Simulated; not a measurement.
# SnO2 monolayer (2H) under uniaxial strain along a, the zigzag direction, with the width clamped, part 3 of 3

Wanted: the shifts of the zone-centre modes of SnO2 monolayer (2H) with strain.

DFT PBE, scalar-relativistic, plane waves, PAW; PAW set soft_1.

So far, highest optical mode at the zone centre (no LO-TO term) (cm⁻¹): step 5 (zone-centre response at rest) 620; step 7 (strain 5 %) 613.

### 9. Zone-centre modes of the member: uniaxial strain of -3 % along a, the zigzag direction, with the width clamped

The zone-centre modes follow for uniaxial strain of -3 % along a, the zigzag direction, with the width clamped.

The input, input.yaml:

```yaml
crystal:
  lattice:
    - [3.0083832406, 0.0, 0.0]
    - [-1.5041916203, 2.6859137224, 0.0]
    - [0.0, 0.0, 28.7]
  atoms:
    - { symbol: Sn, position: [0.335050644, 0.670101288, 0.3484320557] }
    - { symbol: O, position: [0.6658080113, 0.3316160227, 0.3914713046] }
    - { symbol: O, position: [0.6658080113, 0.3316160227, 0.3053928069] }
  periodic: [true, true, false]
kpoints:
  mp_grid: { grid: [12, 12, 1] }
hamiltonian:
  xc: pbe
  pseudopotentials: { kind: paw, paw: { folder: soft_1 } }
scf:
  occupations: { method: fixed }
output:
  eigenvalues: true
phonons:
  method: dfpt
```

On the command line:

```bash
> dft run input.yaml --threads 4 --pin off --max-ram 16384MiB --backend cpu --events-out ev --progress --plain --runs-dir out
```

Numbers of over 12 decimals in the logs are rounded to 6 here.

Log:

```text
[...]
Crystal: 3 atoms, lattice volume = 231.903 Å³
Basis set: ecut = 420 eV, 4467 PW (Γ), exchange–correlation on 48×48×384 points (8 copies of the dense FFT grid, shifted against one another)
Bands: 17, of which v1, the nominal top of the filled ones, is band 13 counted from 1 (12 counted from 0)
Symmetry: 4 space group operations
[...]
k-point 42: bands = [... 9 lower, -11.8316, -11.6078, -10.0745, -8.6299, -4.2919, -3.1172, 1.0853, 1.7618]
  ° read free of the cell's end (the report's vacuum.weakly_bound_levels)
[...]
ASR residual: 1.079e-4 → 0.000e0 eV/Å²; symmetrization residual: 1.278e-5 eV/Å²
[...]
ASR residual per site (eV/Å²): 1.08e-4 4.90e-5 5.62e-5
  Γ frequencies (cm⁻¹): 0.00 0.00 0.00 62.32 112.97 340.03 346.48 534.74 623.20
[...]
[key lines of the parts left out:]
SCF converged after 10 iterations
Free energy (F): -7157.114712 eV
Fermi energy:    -8.561032 eV
```

It took 47 s on 4 threads of Arm Neoverse V1, shared host; peak memory 0.95 GiB.

This step gave:

| Property | Result |
| --- | --- |
| sum-rule residual before enforcement | 1.08e-4 eV/Å² |
| highest optical mode at the zone centre (no LO-TO term) | 623.2 cm⁻¹ |
| lowest optical zone-centre mode | 62.32 cm⁻¹ |

Without the LO-TO term. Patterns of degenerate modes are one choice out of their space. Modes at Γ, with each element's share of the kinetic energy:

```
mode  frequency (cm⁻¹)  symmetry  Sn %  O %
   1               0.0  acoustic    79   21
   2               0.0  acoustic    79   21
   3               0.0  acoustic    79   21
   4              62.3        B1     0  100
   5             113.0        A2     0  100
   6             340.0        A1    21   79
   7             346.5        B2    21   79
   8             534.7        B1    21   79
   9             623.2        A1     0  100
```

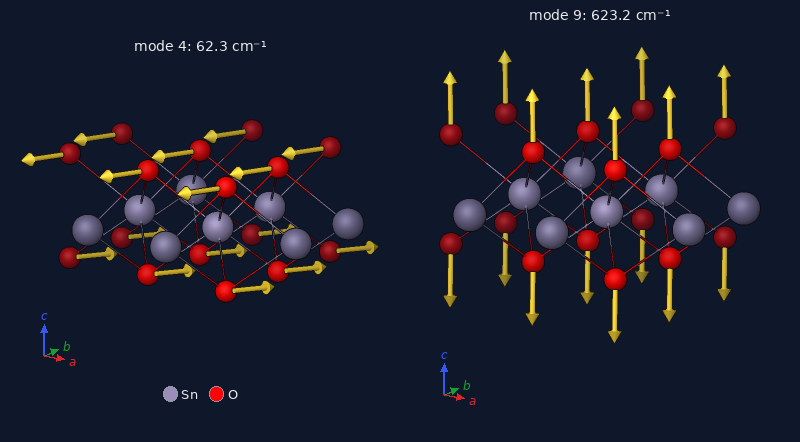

Displacement patterns of modes 4 and 9 at Γ; arrows are exaggerated. 2×2×1 cells are drawn. Some periodic images of atoms are drawn too.

The lowest optical mode is real, 62.3 cm⁻¹, and the highest lies at 623.2 cm⁻¹.

### 10. The series together

The members are set side by side, also those not shown above.

Energies are extrapolated to zero smearing, and E0 is that at rest; imaginary frequencies occur in the series; the cell is clamped and the atoms are relaxed. State of the crystal along the series:

```csv
strain (%),E - E0 (meV/atom),gap on mesh (eV)
-3,12.7,0.8391
-2,5.542,0.7775
-1,1.368,0.7145
0,0,0.6505
1,1.307,0.5853
2,5.119,0.5197
3,11.31,0.4538
4,19.71,0.3879
5,30.19,0.3225
```

Optical modes are counted from below at rest and tracked from member to member by their patterns, and modes that stay within 0.3 cm⁻¹ of each other stand once; labels, where given, are those at rest, then, where named, those of the strained cell; imaginary frequencies occur in the series; the cell is clamped and the atoms are relaxed. Optical modes along the series:

| strain (%) | optical mode 1 E'' to A2 single part (cm⁻¹) | optical mode 2 E'' single part (cm⁻¹) | optical mode 3 E' single part (cm⁻¹) | optical mode 4 E' to A1 single part (cm⁻¹) | optical mode 5 A2'' (cm⁻¹) | optical mode 6 A1' to A1 (cm⁻¹) |
| --- | --- | --- | --- | --- | --- | --- |
| -3 | 113 | 62.32 | 346.5 | 340 | 534.7 | 623.2 |
| -2 | 84.62 | 27.82 | 339.9 | 334.7 | 527.7 | 622.1 |
| -1 | 35.94 | -46.11 | 332.8 | 329.7 | 520.5 | 620.9 |
| 0 | -69.36 | -69.36 | 324.9 | 324.9 | 513.4 | 619.6 |
| 1 | -105.3 | -85.34 | 316.4 | 320.5 | 506.2 | 618.4 |
| 2 | -132.3 | -97.69 | 307.4 | 316.3 | 499 | 617.1 |
| 3 | -155.1 | -107.4 | 297.6 | 312.6 | 491.9 | 615.7 |
| 4 | -175.2 | -115.5 | 287.3 | 309.1 | 484.7 | 614.3 |
| 5 | -193.2 | -122 | 276.4 | 306 | 477.7 | 612.9 |

Value and slope at zero strain of a cubic (a lower polynomial where under five rows exist) through the rows within 2 % of rest. Slopes at rest:

```
                               mode  frequency (cm⁻¹)  shift per percent of strain (cm⁻¹)
      optical mode 3 E' single part             324.9                               -8.17
optical mode 4 E' to A1 single part             324.9                                -4.6
                optical mode 5 A2''             513.4                               -7.17
           optical mode 6 A1' to A1             619.7                               -1.25
```

### 11. Summary of results

- members: 9
- highest optical mode at the zone centre (no LO-TO term), at rest: 619.6 cm⁻¹
- optical mode 3 E' single part, shift per percent: -8.17 cm⁻¹
- optical mode 4 E' to A1 single part, shift per percent: -4.60 cm⁻¹
- optical mode 5 A2'', shift per percent: -7.17 cm⁻¹
- optical mode 6 A1' to A1, shift per percent: -1.25 cm⁻¹

The strain lowers the symmetry: the level at 324.9 cm⁻¹ splits, into 276.4 and 306.0 cm⁻¹ at +5 %. The fastest shift in the table of slopes is -8.2 cm⁻¹ for each percent (optical mode 3 E' single part). The width is clamped, so the contraction across the strain that a free sheet shows is left out. A mode is imaginary at strain (%) -1, 0, 1, 2, 3, 4 and 5, where this structure is not a minimum. These are harmonic frequencies at zero temperature: anharmonic shifts, linewidths and thermal expansion are left out. Spin-orbit coupling is left out, which can matter for the heavy elements here. The starting cell was built on a prototype and not taken from a measurement. Only the zone centre was solved, so an instability at another wavevector cannot show here. In a sheet the LO-TO splitting vanishes at the zone centre, so no such term is missing here.

[Logs are printed without paths, hosts, clocks, repeated set-up lines and the standing remarks that a program may print on its own settings, such as how far it seeks lower states.]

[Hosts, paths, dates, database ids (printed as entryN), source tags and the programs' standing remarks are cut or masked in the printed files.]
